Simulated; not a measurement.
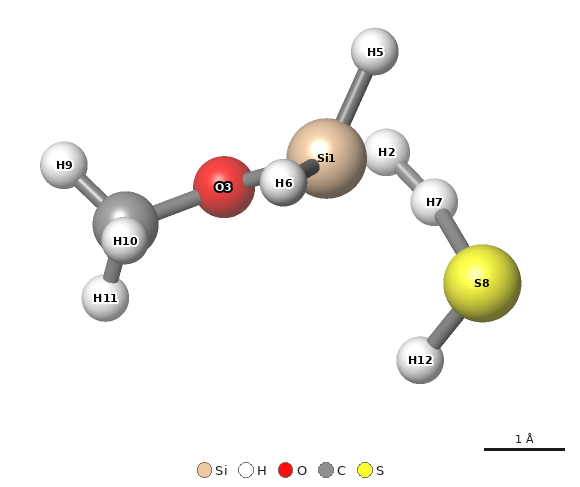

CH8OSSi (coarse preliminary run), before the saddle-point search. Style: ball-and-stick. Shown face on.

The reaction that was planned forms Si1–S8, H2–H7 and breaks Si1–H2, H7–S8 (atoms numbered from 1 in input order).

Method: RKS PBE0-D4/def2-SVP.

The input:
```yaml
crystal:
  periodic: [false, false, false]
  atoms:
    - {symbol: Si, position_ang: [0.222758, 0.897249, 0.243158]}
    - {symbol: H, position_ang: [1.353398, 0.832823, -1.254339]}
    - {symbol: O, position_ang: [-0.559262, -0.181420, -0.743444]}
    - {symbol: C, position_ang: [-1.652894, -0.978938, -0.368695]}
    - {symbol: H, position_ang: [0.314776, 2.343615, -0.069992]}
    - {symbol: H, position_ang: [-0.547543, 0.754260, 1.524678]}
    - {symbol: H, position_ang: [1.985372, 0.629023, -0.535451]}
    - {symbol: S, position_ang: [2.498181, 0.306103, 1.156710]}
    - {symbol: H, position_ang: [-2.542272, -0.685322, -0.947062]}
    - {symbol: H, position_ang: [-1.892420, -0.888529, 0.704971]}
    - {symbol: H, position_ang: [-1.431092, -2.034834, -0.590016]}
    - {symbol: H, position_ang: [2.251096, -0.994031, 0.879482]}
basis:
  gaussian: {orbitals: def2-SVP}
hamiltonian: {xc: pbe0, dispersion: d4}
saddle:
  f_tol: 0.04
  max_steps: 70
  order_check: false
  mode_guess:
    - [0.2999, -0.2001, 1.1598]
    - [1.2480, -0.2426, -0.0630]
    - [0.0000, 0.0000, 0.0000]
    - [0.0000, 0.0000, 0.0000]
    - [0.0000, 0.0000, 0.0000]
    - [0.0000, 0.0000, 0.0000]
    - [-0.9311, 0.3879, -1.6760]
    - [-0.6168, 0.0547, 0.5792]
    - [0.0000, 0.0000, 0.0000]
    - [0.0000, 0.0000, 0.0000]
    - [0.0000, 0.0000, 0.0000]
    - [0.0000, 0.0000, 0.0000]
```

Question: What does the optimiser find from here?

Answer: The search converged after 28 steps with a largest force component of 0.0043 eV/Å and a curvature of −8.00 eV/Å² along the mode that it followed. The largest move after the best rigid fit is that of H12, 0.84 Å. Largest moves by element: H 0.84 Å, S 0.56 Å, Si 0.26 Å, C 0.24 Å, O 0.23 Å. Near-neighbour distances that change, for instance: Si1–H2 1.877 → 1.699 Å, H7–S8 1.797 → 1.690 Å, Si1–H7 1.946 → 1.841 Å, Si1–O3 1.658 → 1.678 Å. Bond angles that change, for instance: O3–Si1–H5 122.6° → 113.9°, H5–Si1–H6 107.8° → 115.3°, O3–Si1–H6 101.8° → 99.0°. The run took of the order of 5 core-minutes on a shared host.

Final geometry:

```xyz
12

Si    0.3070    0.6862    0.1261
H     1.3805    0.3829   -1.1550
O    -0.7381   -0.1574   -0.8797
C    -1.8542   -0.8902   -0.4625
H     0.2593    2.1571   -0.0572
H    -0.1896    0.1886    1.4499
H     2.0519    0.5311   -0.4395
S     2.5912    0.8622    1.1273
H    -2.7865   -0.3775   -0.7554
H    -1.8777   -1.0315    0.6353
H    -1.8476   -1.8847   -0.9382
H     2.7039   -0.4668    1.3489
```

After the run, drawn alike:

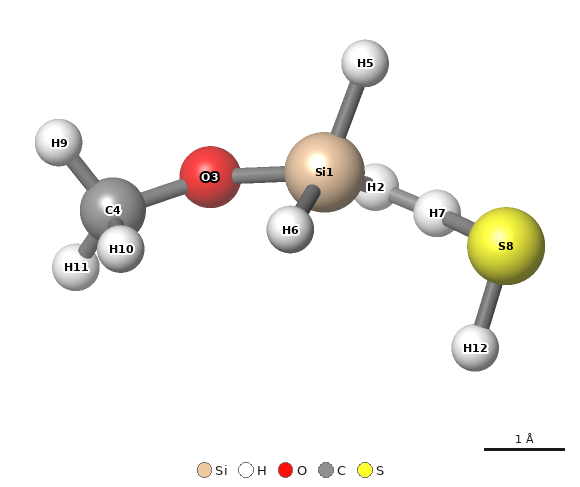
